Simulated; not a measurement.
BFH$_{4}$OSi···NH$_{3}$

```csv
atom,x (Å),y (Å),z (Å)
B,-0.0717,0.5487,-0.2397
N,-0.2903,-0.0704,2.4240
H,-1.1003,-0.6585,2.4919
H,0.5175,-0.6447,2.5787
F,1.1165,-0.0622,-0.2846
O,-1.1388,-0.1490,-0.6852
H,-0.9149,-1.0393,-0.9287
Si,-0.2310,2.5121,0.2630
H,-1.5312,2.7928,0.9106
H,0.8449,2.9161,1.1960
H,-0.1307,3.3898,-0.9286
H,-0.3376,0.5908,3.1779
```

Computed with RHF/6-31G*.

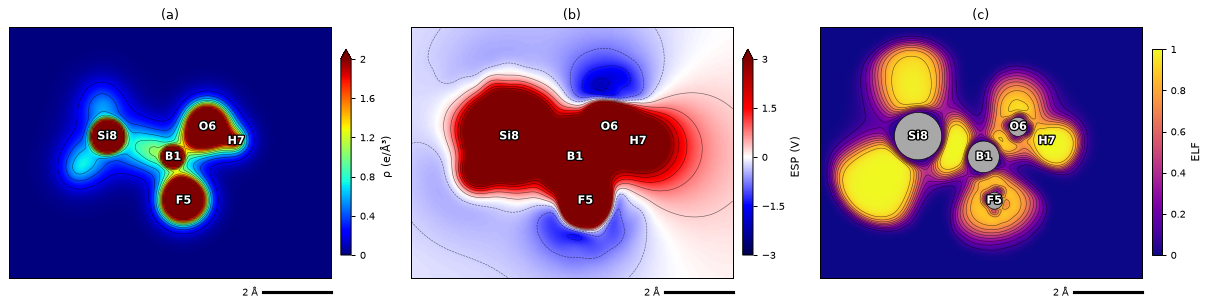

Figure 1. (a) electron density; (b) molecular electrostatic potential; (c) ELF on the plane of atoms B1, O6 and H7. Grey discs cover the atomic cores in the ELF map.

Read the bonding off the picture.

Answer.
- Atoms in the plane: B, F, O, H and Si.
- B–F (1.34 Å): the density is about 2.1 e/Å³ at the midpoint; the ELF peaks at about 0.85 between the atoms; a polar covalent bond.
- B–O (1.35 Å): ρ is about 2.2 e/Å³ halfway; the ELF peaks at about 0.90 between the atoms (a polar covalent bond).
- Si–B (2.03 Å): ρ at the midpoint is about 0.87 e/Å³; the ELF peaks at about 1 between the atoms, as expected for localised, covalent bonding.
- O–H (0.95 Å): ρ at the midpoint is about 3.7 e/Å³; the ELF climbs to about 1 towards the hydrogen, as it does in any bond to H (an ordinary covalent bond to hydrogen).
- The ELF also peaks beside F5 and O6, away from the bonds: lone-pair regions.
- Outside the dense part of the complex the potential is most negative (−2.1 V) near O6.

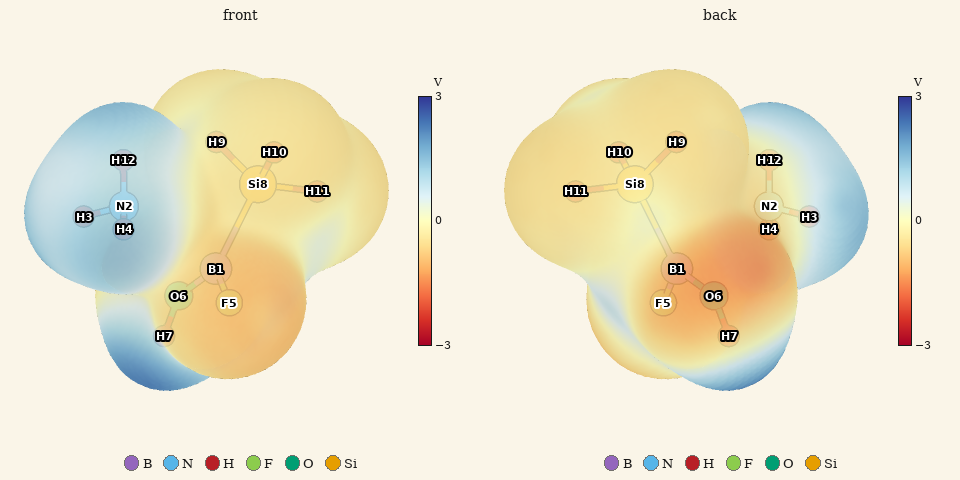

Figure 2. The electrostatic potential painted on the density surface at 0.001 e/bohr³, seen from the front and from behind; red is negative and blue positive.

Which sites attract a positive test charge, and which a negative one?

Answer. A positive charge is drawn to the negative regions and a negative charge to the positive ones. The most negative region (about −1.4 V) lies over O6, the most positive (about +2.2 V) over H7. O6 is a likely acceptor of a hydrogen bond.

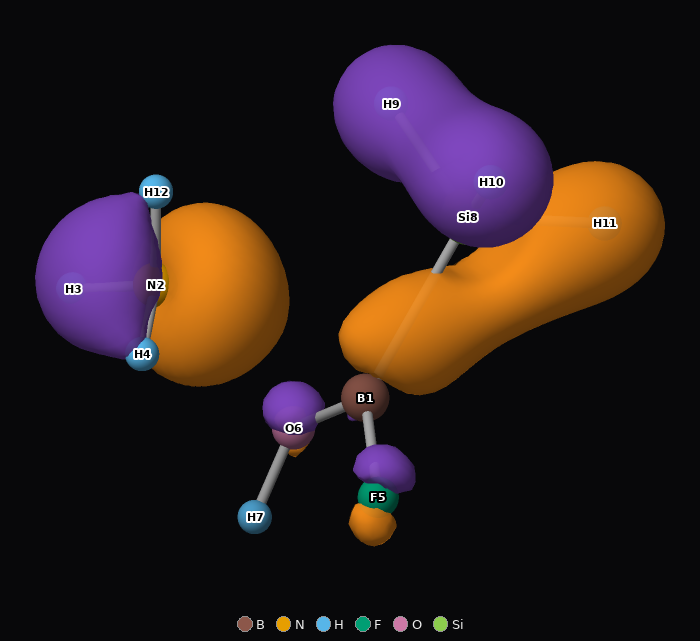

Figure 3. The HOMO−1 at ±0.15 Å⁻³ᐟ² (orange and purple are the two phases), seen at a tilt.

What is the character of this orbital?

Answer. Its weight (Hirshfeld) is mainly on N2 (about 35 %), Si8 (about 20 %), H11 (about 10 %), H10 (about 10 %), H9 (about 5 %) and B1 (about 5 %). Its energy is −12.26 eV.

A run of the calculation behind this (12 atoms in its input) took 70 s of wall time on one thread of Arm Neoverse V2, with a peak memory of 0.17 GiB. Command: `dft run input.yaml --threads 1 --pin off --max-ram 2048MiB --backend cpu --events-out ev --progress --plain --runs-dir out`. The host was shared, so the time is rough. The program was a development build.
